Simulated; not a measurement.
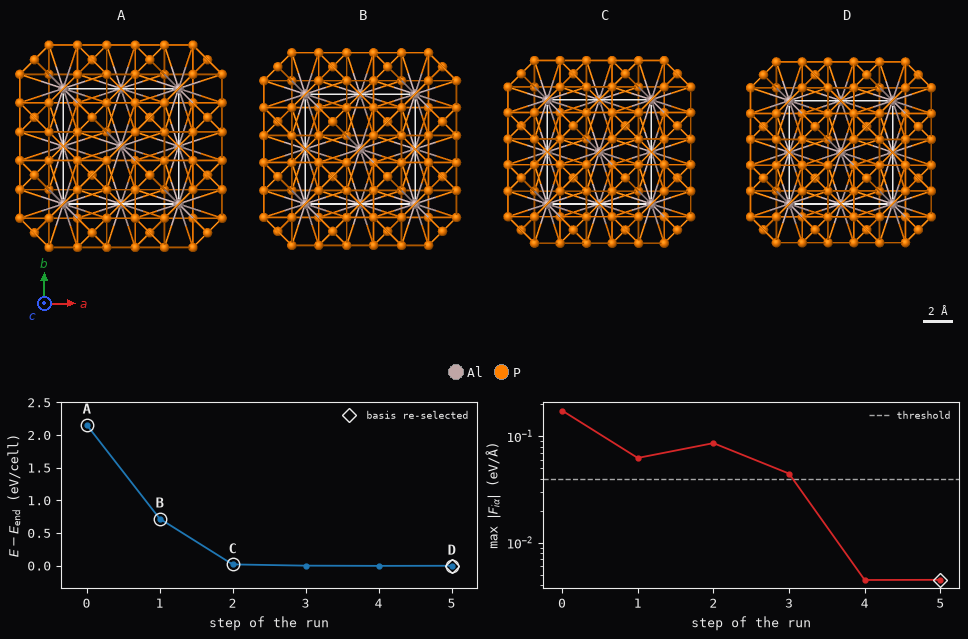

Frames of a relaxation of solid AlP5 (a generated structure, set up in F-43m) (coarse preliminary run), marked on the history of the run. The picture is a ball-and-stick view of the conventional cell (4 times the calculation's cell), seen along the c axis. Lengths and directions refer to the drawn axes.

These are results of an electronic-structure code, DFT PBE, scalar-relativistic, plane waves, PAW, not measurements.

Input file:
```yaml
crystal:
  lattice:
    - [0.0, 3.98562358, 3.98562358]
    - [3.98562358, 0.0, 3.98562358]
    - [3.98562358, 3.98562358, 0.0]
  atoms:
    - { symbol: Al, position: [0.0, 0.0, 0.0] }
    - { symbol: P, position: [0.25, 0.25, 0.25] }
    - { symbol: P, position: [0.12959015, 0.62346995, 0.62346995] }
    - { symbol: P, position: [0.62346995, 0.62346995, 0.62346995] }
    - { symbol: P, position: [0.62346995, 0.62346995, 0.12959015] }
    - { symbol: P, position: [0.62346995, 0.12959015, 0.62346995] }
basis:
  ecutwfc: 420
kpoints:
  mp_grid: { grid: [4, 4, 4] }
hamiltonian:
  xc: pbe
scf:
  occupations: { method: gaussian, width: 0.1 }
  lower_state_search: "off"
output:
  forces: true
  stress: true
  eigenvalues: true
relax:
  adjacent_minimum: "off"
  f_tol: 0.04
  max_steps: 70
  cell: { stress_tol: 0.4 }
```

Command:
```bash
dft run input.yaml --threads 1 --pin off --max-ram 2560MiB --backend cpu --events-out ev --progress --plain --runs-dir out
```

### Describe the path.

Over 4 accepted moves (5 points after the start) the energy falls by 2.161 eV per cell of the calculation. Largest force component: 0.18 eV/Å at the start, 0.0045 eV/Å at the end. Pressure: −14.42 GPa at the start and 0.06 GPa at the end. At 1 point the geometry stayed and the basis and grid were re-selected for the new cell (energy shift of 1.6 meV per cell of the calculation at most each time). The largest moves relative to the cell, 0.019 Å, are those of P3, P4, P5 and P6. P4 goes along [1 −1 1]. Al stays in place. The volume changes by −28.3 %, with a = b = c 7.971 → 7.134 Å (−10.5 %). Some distances before and after: Al1–P2 3.452 → 3.089 Å, Al1–P3 3.308 → 2.958 Å, P2–P3 3.301 → 2.958 Å, P3–P4 2.853 → 2.522 Å. The space group stays F-43m (No. 216). Energy changes below include the shifts from bases selected anew. From step 0 to 1: volume −13.9 %, energy −1.438 eV per cell of the calculation. From step 1 to 2: volume −14.6 %, energy −0.701 eV per cell of the calculation. From step 2 to 5: P atoms move most (0.03 Å), volume −2.5 %, energy −21.0 meV per cell of the calculation.

| step | E − E(0), meV/atom | largest force component, eV/Å | pressure, GPa | volume, Å³/atom | note |
| --- | --- | --- | --- | --- | --- |
| 0 | 0.00 | 0.1750 | -14.42 | 21.104 |  |
| 1 | -239.72 | 0.0627 | -10.82 | 18.166 |  |
| 2 | -356.60 | 0.0865 | -1.87 | 15.509 |  |
| 3 | -359.80 | 0.0447 | 0.85 | 14.999 |  |
| 4 | -360.37 | 0.0045 | 0.08 | 15.127 |  |
| 5 | -360.10 | 0.0045 | 0.06 | 15.127 | same geometry, new basis |

Cost: the PBE cell relaxation behind this (6 atoms in its input) took 43 s on one thread of Intel Xeon at 2.5 GHz (Skylake/Cascade Lake), with a peak memory of 0.35 GiB. The host was shared with other jobs. The program was a development build.
